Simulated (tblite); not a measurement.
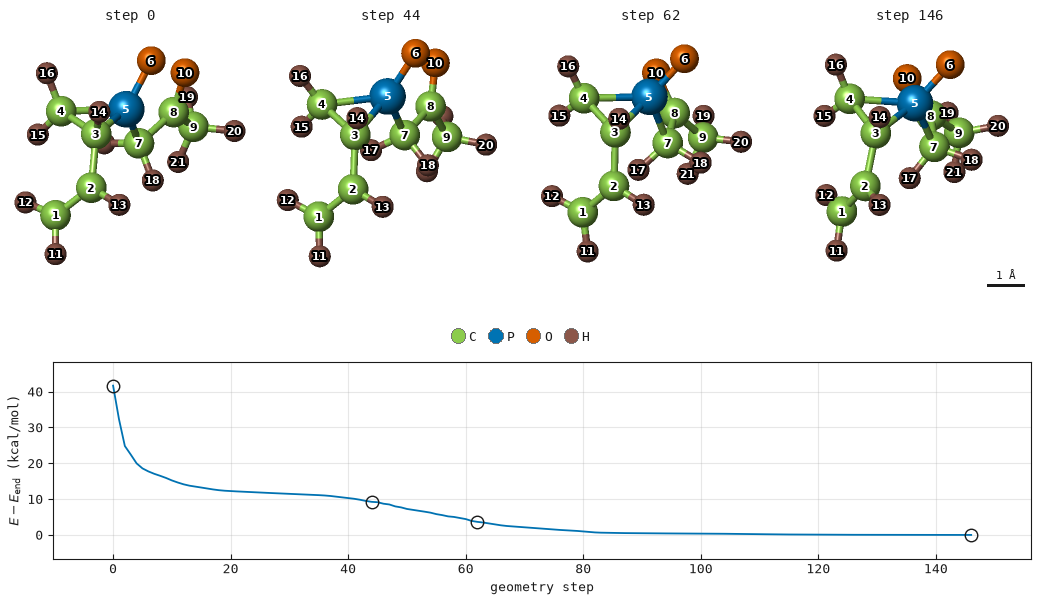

Frames of a relaxation of C7H11O2P, marked on the history of the run. The picture is a ball-and-stick view, seen from a free direction.

Level of theory: tblite 0.8.0, GFN2-xTB geometry optimisation, gas phase. 

Question: What happens along the run?

Answer: The largest move after the best rigid fit is that of O10, 1.67 Å. By element the largest moves are O 1.67 Å, H 1.53 Å, C 0.69 Å, P 0.35 Å. Some distances before and after: C3–P5 1.769 → 1.840 Å, C3–C4 1.497 → 1.564 Å, C4–H16 1.132 → 1.082 Å, P5–C7 1.795 → 1.838 Å. Bond angles that change, for instance: C3–P5–C7 123.8° → 111.1°, C4–P5–O6 116.0° → 124.8°, C8–C7–H17 103.5° → 111.6°. Groups turn about P5–C7 by about 65°, C8–C9 by about 40°, C2–C3 by about 25°. After 146 geometry steps the energy has fallen by 41.7 kcal/mol. The run took 1.9 s on 1 thread of AMD EPYC 7R43 64-Core Processor (shared host). From step 0 to 44: H18 moves most (0.72 Å), energy −32.4 kcal/mol. From step 44 to 62: O10 moves most (1.09 Å), energy −5.59 kcal/mol. From step 62 to 146: H13 moves most (0.90 Å), energy −3.65 kcal/mol.

```json
{"step": "0", "E − E(0), kcal/mol": "0.00"}
{"step": "1", "E − E(0), kcal/mol": "-9.35"}
{"step": "2", "E − E(0), kcal/mol": "-16.86"}
{"step": "3", "E − E(0), kcal/mol": "-19.23"}
{"step": "4", "E − E(0), kcal/mol": "-21.70"}
{"step": "5", "E − E(0), kcal/mol": "-23.11"}
{"step": "6", "E − E(0), kcal/mol": "-23.95"}
{"step": "7", "E − E(0), kcal/mol": "-24.62"}
{"step": "8", "E − E(0), kcal/mol": "-25.17"}
{"step": "9", "E − E(0), kcal/mol": "-25.77"}
{"step": "10", "E − E(0), kcal/mol": "-26.46"}
{"step": "17", "E − E(0), kcal/mol": "-28.98"}
{"step": "24", "E − E(0), kcal/mol": "-29.78"}
{"step": "31", "E − E(0), kcal/mol": "-30.26"}
{"step": "39", "E − E(0), kcal/mol": "-31.19"}
{"step": "46", "E − E(0), kcal/mol": "-32.96"}
{"step": "53", "E − E(0), kcal/mol": "-35.19"}
{"step": "60", "E − E(0), kcal/mol": "-37.26"}
{"step": "67", "E − E(0), kcal/mol": "-39.19"}
{"step": "74", "E − E(0), kcal/mol": "-40.04"}
{"step": "82", "E − E(0), kcal/mol": "-40.98"}
{"step": "89", "E − E(0), kcal/mol": "-41.20"}
{"step": "96", "E − E(0), kcal/mol": "-41.27"}
{"step": "103", "E − E(0), kcal/mol": "-41.34"}
{"step": "110", "E − E(0), kcal/mol": "-41.47"}
{"step": "117", "E − E(0), kcal/mol": "-41.58"}
{"step": "125", "E − E(0), kcal/mol": "-41.64"}
{"step": "132", "E − E(0), kcal/mol": "-41.66"}
{"step": "139", "E − E(0), kcal/mol": "-41.68"}
{"step": "146", "E − E(0), kcal/mol": "-41.69"}
```
